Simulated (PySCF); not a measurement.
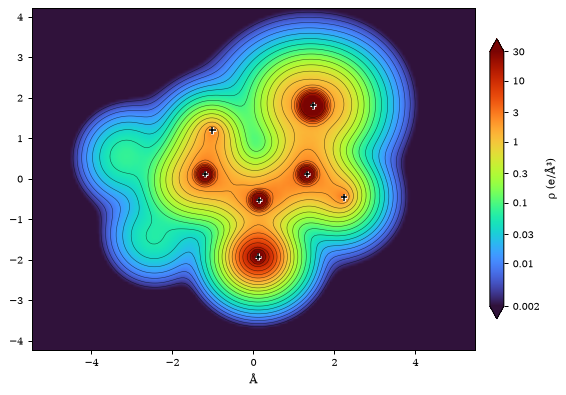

The electron density on a plane through atoms (crosses mark nuclei in the plane).

Theory: PySCF, PBE0/pcSseg-1, SCF density, gas phase, non-relativistic.

Candidates:
A. C7H9N (SMILES C[C@H]1CCC=C1C#N)
B. C4H3F4S (SMILES F/C(=C/[S-])CC(F)(F)F) (charge −1)
C. C9H7 (SMILES c1ccc2[cH-]ccc2c1) (charge −1)

Which system is this?

Answer. Candidate B: C4H3F4S on the plane of atoms C2, C3 and H10, which holds F, C, S and H. C–C (1.34 Å): ρ is about 2.3 e/Å³ halfway. C–S (1.70 Å): ρ at the midpoint is about 1.4 e/Å³.

Cost: 3 timed runs behind this (PBE0/pcSseg-1 NMR shielding; inputs of 12 to 17 atoms) needed 29 to 48 s of wall time each, on one thread of Arm Neoverse V1. The hosts were shared, so the times are rough.
